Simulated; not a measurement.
## What PbO (model cell, started as NiAs type) distorts into

Which phase does PbO (model cell, started as NiAs type) fall into along its unstable mode, and how much energy does it gain?

Calculated with an electronic-structure code; DFT PBEsol, scalar-relativistic, plane waves, PAW.

The structure was built from a prototype and need not be the compound's stable phase.

## Step 1: The starting structure

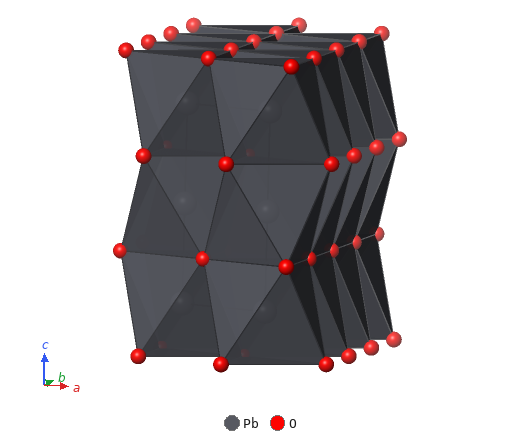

The cell as given, slightly off an axis (lead dark grey, oxygen red). 1×3×1 cells are drawn. Some periodic images of atoms are drawn too.

## Step 2: Response at finite wavevector

The cell comes from relaxations at this level that are not shown. The mesh has a single point along some directions, so zone-edge points there are not solved. Linear response on a 3×3×1 q mesh gives force constants as far as a supercell of that size would.

File input.yaml:

```yaml
crystal:
  lattice:
    - [3.5435701249, -2.8791e-06, 0.0]
    - [-1.7717825691, 3.0688231878, 0.0]
    - [0.0, 0.0, 6.4262845469]
  atoms:
    - { symbol: Pb, position: [0.0, 0.0, 0.0] }
    - { symbol: Pb, position: [0.0, 0.0, 0.5] }
    - { symbol: O, position: [0.3333333333, 0.6666666667, 0.25] }
    - { symbol: O, position: [0.6666666667, 0.3333333333, 0.75] }
kpoints:
  mp_grid: { grid: [12, 12, 6] }
hamiltonian:
  xc: pbesol
scf:
  occupations: { method: methfessel_paxton, width: 0.15 }
output:
  eigenvalues: true
phonons:
  method: dfpt
  qmesh: [3, 3, 1]
  temperatures: { t_max: 1000, t_step: 50 }
  qpath:
    path:
      - [[0.0, 0.0, 0.0], [0.5, 0.0, 0.0], [0.33333333, 0.33333333, 0.0], [0.0, 0.0, 0.0], [0.0, 0.0, 0.5], [0.5, 0.0, 0.5], [0.33333333, 0.33333333, 0.5], [0.0, 0.0, 0.5]]
      - [[0.5, 0.0, 0.5], [0.5, 0.0, 0.0]]
      - [[0.33333333, 0.33333333, 0.5], [0.33333333, 0.33333333, 0.0]]
    npoints: 10
```

On the command line:

```sh
$ dft run input.yaml --threads 4 --pin off --max-ram 7168MiB --backend cpu --events-out ev --progress --plain --runs-dir out
```

Numbers of over 12 decimals in the logs are rounded to 6 here.

The program printed:

```text
Engine: dft, aarch64-unknown-linux-gnu
Pseudopotentials: kind: paw
Pseudopotential: Pb, paw, valence charge 14, recommended cutoff 420 eV (normal), Pb.paw
Pseudopotential: O, paw, valence charge 6, recommended cutoff 420 eV (normal), O.paw
Functional definition: PBEsol
  exchange = pbesol_x
  correlation = pbesol_c
Crystal: 4 atoms, lattice volume = 69.883 Å³
Basis set: ecut = 420 eV, 1335 PW (Γ), exchange–correlation on 48×48×96 points (8 copies of the dense FFT grid, shifted against one another)
Bands: 24, of which v1, the nominal top of the filled ones, is band 20 counted from 1 (19 counted from 0)
Symmetry: 24 space group operations
k-points: 76 of 864
Non-local potential: Pb, projectors of the file, l = 0: 2, l = 1: 2, l = 2: 2, l = 3: 2
Non-local potential: O, projectors of the file, l = 0: 2, l = 1: 2, l = 2: 1
PAW form: soft (Blöchl's): semilocal exchange-correlation on the pseudo side does not see the compensation charge
PAW frozen core: Pb, regenerated for the run's functional, and the local potential with it (the file was generated under x = pbe(κ = 0.804, μ = 0.219515), c = pbe(β = 0.066725))
PAW frozen core: O, regenerated for the run's functional, and the local potential with it (the file was generated under x = pbe(κ = 0.804, μ = 0.219515), c = pbe(β = 0.066725))
PAW one-centre angular grid: Pb, 590 points (default); XC on 64 Gauss nodes
PAW one-centre angular grid: O, 110 points (default); XC on 64 Gauss nodes
Initial density: superposition of atomic densities (neutral atoms: chi_scale 0, normalization atom), corrected by the library's trained network
Initial wavefunctions: pseudopotential atomic-orbital guess
Functional: x = pbesol(κ = 0.804, μ = 0.123457), c = pbesol(β = 0.046)
SCF iter   1: F=—  HF=-24629.888187 eV  |F-HF|=—  |Δ(HF+E_count)|=         —  Δρ=1.61e-2  dr2=1.73e-1  ethr=1.77e-3  ⟨swp⟩=6.0  Hψ=8500  notcnv=0
preconditioner: auto → Kerker (q_TF=auto, 2.486 Å⁻¹)  [metal: Δε(μ)=0.073 eV  Ē_g=15.060 eV  σ=0.150 eV  W_gap=0.40  n_scr=22 (ndim 8)  ℏωp=28.1 eV  f_vac=0.005  D(μ)=0.32/eV (n_scr^D=0)]
SCF iter   2: F=—  HF=-24629.859969 eV  |F-HF|=—  |Δ(HF+E_count)|=   2.82e-2  S|Δr|=    0.00e0  Δρ=5.81e-3  dr2=2.78e-2  ethr=4.32e-4  ⟨swp⟩=1.2  Hψ=2465  notcnv=0
SCF iter   3: F=—  HF=-24629.854867 eV  |F-HF|=—  |Δ(HF+E_count)|=   5.10e-3  S|Δr|=    0.00e0  Δρ=9.85e-4  dr2=8.15e-4  ethr=6.95e-5  ⟨swp⟩=2.0  Hψ=2209  notcnv=0
SCF iter   4: F=—  HF=-24629.854706 eV  |F-HF|=—  |Δ(HF+E_count)|=   1.61e-4  S|Δr|=    0.00e0  Δρ=1.60e-4  dr2=1.11e-5  ethr=2.04e-6  ⟨swp⟩=2.0  Hψ=2241  notcnv=0
SCF iter   5: F=—  HF=-24629.854706 eV  |F-HF|=—  |Δ(HF+E_count)|=   3.34e-7  S|Δr|=    0.00e0  Δρ=3.75e-5  dr2=1.18e-6  ethr=2.78e-8  ⟨swp⟩=2.3  Hψ=2730  notcnv=0
SCF iter   6: F=—  HF=-24629.854709 eV  |F-HF|=—  |Δ(HF+E_count)|=   3.18e-6  S|Δr|=    0.00e0  Δρ=7.60e-6  dr2=5.51e-8  ethr=2.94e-9  ⟨swp⟩=2.1  Hψ=2453  notcnv=0
SCF iter   7: F=—  HF=-24629.854709 eV  |F-HF|=—  |Δ(HF+E_count)|=   5.47e-8  S|Δr|=    0.00e0  Δρ=2.67e-6  dr2=6.64e-9  ethr=1.38e-10  ⟨swp⟩=2.5  Hψ=3084  notcnv=0
SCF iter   8: F=—  HF=-24629.854709 eV  |F-HF|=—  |Δ(HF+E_count)|=   1.75e-9  S|Δr|=    0.00e0  Δρ=8.64e-7  dr2=5.56e-10  ethr=1.66e-11  ⟨swp⟩=2.8  Hψ=3302  notcnv=0
SCF iter   9: F=—  HF=-24629.854709 eV  |F-HF|=—  |Δ(HF+E_count)|=  1.09e-11  S|Δr|=    0.00e0  Δρ=1.96e-7  dr2=2.90e-11  ethr=1.39e-12  ⟨swp⟩=2.1  Hψ=3209  notcnv=0
SCF iter  10: F=-24629.854709 eV  HF=-24629.854709 eV  |F-HF|=7.28e-12  |Δ(HF+E_count)|=  7.28e-12  S|Δr|=    0.00e0  Δρ=5.23e-8  dr2=1.36e-12  ethr=1.00e-12  ⟨swp⟩=6.8  Hψ=9750  notcnv=0
SCF 1 converged in 10 iterations: F = -24629.854709 eV  dr2 = 1.36e-12
  greatest PAW one-centre occupation: 0.983 electrons in one spin orbital (limit 2), on the Pb atom at site 0 (counted from 0), in its partial waves of l = 2
phonons: the bands overlap, so this run is a metal and interpolates without the dipole-dipole term. If the crystal is really an insulator or semiconductor, its LO-TO splitting is missing
NSCF: frozen V_eff on 76 k-points
NSCF: frozen V_eff on 436 k-points
DFPT response loops at q = (0, 0, 0) (fractional): preconditioner auto → Kerker (q_TF=auto, 2.486 Å⁻¹) (partly filled bands, converged f_vac=0.004); β = 1.00, the filter's whole step (`scf.mixing.beta` (0.50) is not read by the response loops under this deck's `scf.mixing.preconditioner`; to damp them name `kerker` or `kerker_dos`, under which they read `scf.mixing.beta`, and type it under 1.00, their step now; both keys bind the ground state too); Broyden in place of MSR1
NSCF: frozen V_eff on 1728 k-points
DFPT response loops at q = (0, 0.333333, 0) (fractional): mixed as the last ones told, above
NSCF: frozen V_eff on 1728 k-points
DFPT response loops at q = (0.333333, 0.333333, 0) (fractional): mixed as the last ones told, above
SCF converged after 10 iterations
Stability not checked: this state was not tested for a lower state beside it, because cold or Methfessel-Paxton smearing, or corrected tetrahedra, fill the levels in a way that the test cannot read (fill_not_monotonic; see scf.lower_state_search)
Free energy (F): -24629.854709 eV
Harris-Foulkes:  -24629.854709 eV  (|F-HF|=7.28e-12)
Internal energy: -24629.855270 eV  (E = F + TS)
E sigma→0 (E₀):  -24629.854849 eV
Entropy (-TS):   0.000562 eV (0.140 meV/atom)
Fermi energy:    10.774745 eV
--- Per-component energies (eV) ---
  E_band       = -39.174175
  E_kinetic    = 920.660648
  E_local      = -2457.214726  (includes V_loc(G=0)·N_el)
  E_nonlocal   = 801.275518
  E_hartree    = 940.799713
  E_xc         = -585.327088
  E_vxc        = -454.083091  (∫ρ·V_xc dr)
  E_paw        = -20809.354994  (= ΣΔE_a)
  E_vpaw       = -731.416673  (= ΣTr[D̂ρ^β])
  E_aug_tail   = 0.004761  (compensation charges beyond the density's cutoff)
  E_ewald      = -3440.893911
  E_core_change = 0.194809  (= ΣΔE_core)
  E_smearing   = 0.000562  (= −TS)
  E_closure    = 0.000000  (closes the sum)
  Σ components = -24629.854709   (vs F -24629.854709, Δ=0.00e0)
--- Band table (eV; the first three rows and the last of 76) ---
  k-point 0: bands = [... 16 lower, 8.1924, 8.6173, 8.6173, 10.2926, 11.0668, 16.8645, 16.8645, 18.4548]
  k-point 1: bands = [... 16 lower, 8.2219, 8.5900, 8.5900, 9.8384, 11.6764, 16.9389, 16.9389, 17.3052]
  k-point 2: bands = [... 16 lower, 8.3018, 8.5143, 8.5143, 9.2156, 12.7572, 15.6437, 17.1585, 17.1585]
  k-point 75: bands = [... 16 lower, 8.1481, 8.1481, 9.3153, 9.3153, 11.7189, 11.7189, 14.7035, 14.7035]
--- Phonons (Γ-DFPT): 4 representative perturbations + reference (Σ response iterations 14) ---
  ASR residual: 2.638e-5 → 0.000e0 eV/Å²; symmetrization residual: 3.880e-6 eV/Å²
  ASR residual per site (eV/Å²): 2.54e-5 2.54e-5 2.64e-5 2.64e-5
  Γ frequencies (cm⁻¹): -187.10 -38.98 -38.98 0.00 0.00 0.00 16.86 16.86 151.78 228.58 228.58 359.19
--- Phonons (arbitrary-q DFPT): 3 irreducible q on the 3×3×1 mesh ---
  q = [0.0000, 0.0000, 0.0000] (star 1, of the zone-centre solve; hermiticity 3.99e-7, symmetrization 1.99e-7): -187.10 -38.98 -38.98 -0.00 -0.00 0.00 16.86 16.86 151.78 228.58 228.58 359.19
  q = [0.0000, 0.3333, 0.0000] (star 6, 6 solved perturbations in 3660 linear systems a pass and spin channel, the states on 864 of 864 k-point pairs; hermiticity 7.37e-7, symmetrization 1.57e-6): -120.12 -96.83 -38.98 17.94 44.85 48.89 79.43 109.25 126.51 239.76 255.79 317.61
  q = [0.3333, 0.3333, 0.0000] (star 2, 4 solved perturbations in 1726 linear systems a pass and spin channel, the states on 864 of 864 k-point pairs; hermiticity 8.16e-7, symmetrization 4.44e-7): -173.93 -53.54 67.61 67.61 101.79 101.79 110.31 119.98 119.98 220.14 220.14 313.08
  sum rule: each row above includes the acoustic sum rule's correction from the zone centre's row sums; it moved no ω² by more than (0.67 cm⁻¹)²
  mesh force constants: q→R imaginary residual 0.00e0; ASR residual 2.638e-5 → 0.000e0 eV/Å²; symmetrization residual 1.776e-15 eV/Å²
  interpolated dispersion: 93 rows × 12 modes
  density of states and harmonic sums: on the 21×21×10 q-mesh, interpolated from the force constants of a 3×3×1 supercell (no non-analytic term)
  largest difference from the sums on the solved wave vectors: F 2.46e-1 eV, S 3.72e-4 and C_V 1.29e-4 eV/K
  zero-point energy: 0.084267 eV/cell   skipped modes (ω ≤ 0): 500, of them read as no rigid motion or as one in doubt: 497 (1.642e0 modes/cell left out, lowest -215.11 cm⁻¹)   left out of the sums: 1.37e-1 of the cell's modes: C_V's classical limit lies that fraction below 3 k_B per atom; for a crystal, a wire or a layer, F and S can be off by more, and a phonons.interpolated_qmesh denser along its periods is the remedy for the sampling
```

Run time: 5.3 min. Hardware: 4 threads of Arm Neoverse V1, shared host; peak memory 3.4 GiB; 21 min of CPU time.

In the SCF lines HF is the Harris–Foulkes energy and dr2 the Hartree energy of the density residual, in eV; the loop may stop once dr2 is under the threshold and the program's other checks hold. Hψ counts applications of the Hamiltonian.

Numbers from this step:

| Item | Value |
| --- | --- |
| volume per atom | 17.47 Å³ |
| gap on the k-mesh | 0 eV |
| sum-rule residual before enforcement | 2.64e-5 eV/Å² |
| point group | 6/mmm |
| highest optical mode at the zone centre (no LO-TO term) | 359.2 cm⁻¹ |
| lowest optical zone-centre mode | -187.1 cm⁻¹ |
| lowest mode on the q mesh (acoustic modes at Γ apart) | -187.1 cm⁻¹ |
| highest frequency at a solved wavevector (no LO-TO term at Γ) | 359.2 cm⁻¹ |

Frequencies (cm⁻¹) solved at each irreducible wavevector; negative means imaginary. Frequencies by wavevector, by row:

```
q in reciprocal lattice units  star  mode 1  mode 2  mode 3  mode 4  mode 10  mode 11  mode 12
                        0 0 0     1  -187.1     -39     -39       0    228.6    228.6    359.2
                   0 0.3333 0     6  -120.1   -96.8     -39    17.9    239.8    255.8    317.6
              0.3333 0.3333 0     2  -173.9   -53.5    67.6    67.6    220.1    220.1    313.1
```

Symmetry leaves 3 wavevectors to solve. The lowest mode among them, the acoustic zeros apart, lies at Γ and is imaginary, 187.1i cm⁻¹, so the energy falls along it.

## Step 3: The mode frozen in, largest atomic shift 0 Å

The mode followed lies at Γ with frequency 187.1i cm⁻¹, the softest among the wavevectors solved. At small amplitude the distorted cell has space group no. 186 by a symmetry search on the positions. The undistorted cell that holds it gives the zero of energy on the same k mesh.

input.yaml, the sections that differ from step 2:

```yaml
output:
  forces: true
  stress: true
  eigenvalues: true
# crystal, kpoints, hamiltonian, scf: as in step 2
# phonons: removed
```

The program printed:

```text
[...]
Crystal: 4 atoms, lattice volume = 69.883 Å³
Basis set: ecut = 420 eV, 1335 PW (Γ), exchange–correlation on 48×48×90 points (8 copies of the dense FFT grid, shifted against one another)
Bands: 24, of which v1, the nominal top of the filled ones, is band 20 counted from 1 (19 counted from 0)
Symmetry: 24 space group operations
[...]
k-points: 76 of 864
[...]
--- Band table (eV; the first three rows and the last of 76) ---
  k-point 0: bands = [... 16 lower, 8.1924, 8.6173, 8.6173, 10.2927, 11.0668, 16.8646, 16.8646, 18.4549]
  k-point 1: bands = [... 16 lower, 8.2219, 8.5901, 8.5901, 9.8385, 11.6765, 16.9390, 16.9390, 17.3053]
  k-point 2: bands = [... 16 lower, 8.3019, 8.5143, 8.5143, 9.2156, 12.7573, 15.6438, 17.1586, 17.1586]
  k-point 75: bands = [... 16 lower, 8.1481, 8.1481, 9.3154, 9.3154, 11.7190, 11.7190, 14.7036, 14.7036]
[key lines of the parts left out:]
SCF converged after 6 iterations
Free energy (F): -24629.854709 eV
Fermi energy:    10.774824 eV
P = ⅓ Tr σ = 0.0006 GPa (0.006 kbar)
```

It took 1.8 s on 4 threads; peak memory 0.41 GiB; 6.5 s of CPU time.

Numbers from this step:

```yaml
pressure: 5.71e-4 GPa
energy_from_the_undistorted_cell: 0 meV/atom
```

The run ends at a pressure of 0.00 GPa.

## Step 4: The mode frozen in, largest atomic shift 0.45 Å

The atoms are moved along the unstable eigenvector, the largest shift by 0.45 Å, with the cell fixed.

input.yaml, the sections that differ from step 3:

```yaml
crystal:
  lattice:
    - [3.5435701249, -2.8791e-06, 0.0]
    - [-1.7717825691, 3.0688231878, 0.0]
    - [0.0, 0.0, 6.4262845469]
  atoms:
    - { symbol: Pb, position: [0.0, 0.0, 0.005406991] }
    - { symbol: Pb, position: [0.0, 0.0, 0.505406991] }
    - { symbol: O, position: [0.3333333333, 0.6666666667, 0.1799750895] }
    - { symbol: O, position: [0.6666666667, 0.3333333333, 0.6799750895] }
# kpoints, hamiltonian, scf, output: as in step 3
```

The program printed:

```text
[...]
Crystal: 4 atoms, lattice volume = 69.883 Å³
Basis set: ecut = 420 eV, 1335 PW (Γ), exchange–correlation on 48×48×90 points (8 copies of the dense FFT grid, shifted against one another)
Bands: 24, of which v1, the nominal top of the filled ones, is band 20 counted from 1 (19 counted from 0)
Symmetry: 12 space group operations
[...]
k-points: 76 of 864 (time reversal used)
[...]
--- Band table (eV; the first three rows and the last of 76) ---
  k-point 0: bands = [... 16 lower, 7.8515, 8.1837, 8.1837, 9.4762, 11.4303, 16.9343, 16.9343, 17.0811]
  k-point 1: bands = [... 16 lower, 7.9487, 8.1626, 8.1626, 9.3177, 11.7602, 16.4281, 17.0149, 17.0149]
  k-point 2: bands = [... 16 lower, 8.1038, 8.1038, 8.2213, 8.9762, 12.5978, 15.1152, 17.2514, 17.2514]
  k-point 75: bands = [... 16 lower, 7.6953, 7.6953, 9.4626, 9.4626, 12.6330, 12.6330, 15.0230, 15.0230]
[key lines of the parts left out:]
SCF converged after 8 iterations
Free energy (F): -24630.011172 eV
Fermi energy:    10.529467 eV
P = ⅓ Tr σ = 5.6170 GPa (56.170 kbar)
```

The job ended after 3.2 s (4 threads; peak memory 0.38 GiB; 12 s of CPU time).

This step gave:

```
pressure                         : 5.617 GPa
gap on the k-mesh                : 0.2500 eV
energy from the undistorted cell : -39.13 meV/atom
```

The energy, extrapolated to zero smearing, is -39.13 meV/atom against the undistorted cell.

The run ends at a pressure of 5.62 GPa, with forces up to 0.13 eV/Å.

## Step 5: Energy along the mode, all amplitudes (two of the runs are shown above)

An imaginary frequency means negative curvature, so the energy should fall and then rise again as anharmonic terms take over.

This step gave:

| Property | Result |
| --- | --- |
| depth at the lowest point sampled | 39.13 meV/atom |
| largest atomic shift at that point | 0.45 Å |

The energy from the parent by largest atomic shift:

```
largest atomic shift (Å)  energy from the parent (meV/atom)
                   0.000                                  0
                   0.040                             -0.886
                   0.080                              -3.44
                   0.140                              -9.84
                   0.220                              -21.4
                   0.320                              -35.2
                   0.450                              -39.1
                   0.600                              -3.98
```

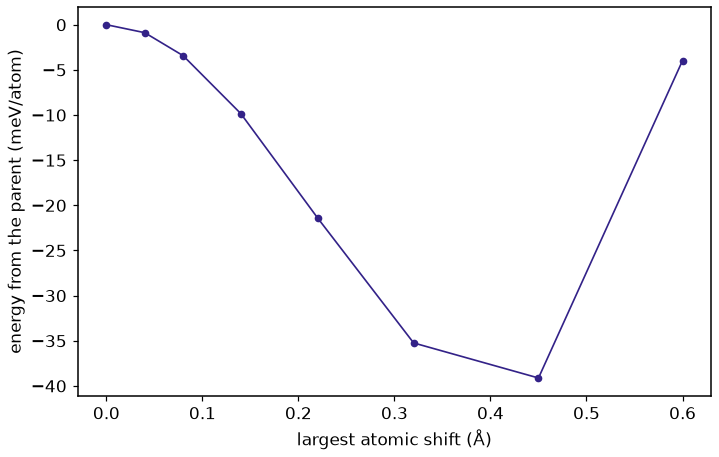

Energy from the parent, plotted against largest atomic shift.

Displacement at unit largest shift by atom:

```
atom  x (Å)  y (Å)  z (Å)  size
 Pb1   0.00   0.00   0.08  0.08
 Pb2   0.00   0.00   0.08  0.08
  O3   0.00   0.00  -1.00  1.00
  O4   0.00   0.00  -1.00  1.00
```

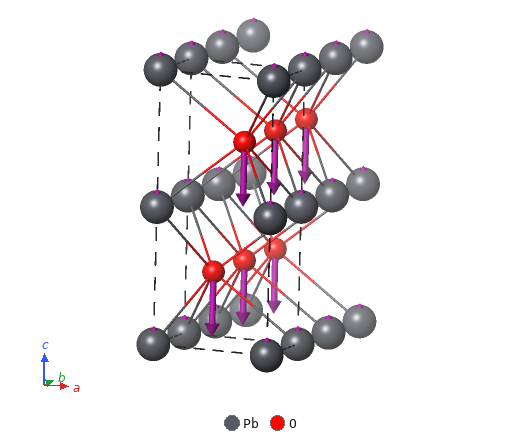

Displacement at unit largest shift as arrows, the longest 1 Å. Bonds to atoms that aren't drawn are left out. 1×3×1 cells are drawn. Some periodic images of atoms are drawn too.

The lowest of the steps tried is at 0.45 Å, 39.1 meV/atom below the parent; the bottom of the well need not coincide with a step.

[end of part 1 of 3]

[Logs are printed without paths, hosts, clocks, repeated set-up lines and the standing remarks that a program may print on its own settings, such as how far it seeks lower states.]

[Hosts, paths, dates, database ids (printed as entryN), source tags and the programs' standing remarks are cut or masked in the printed files.]
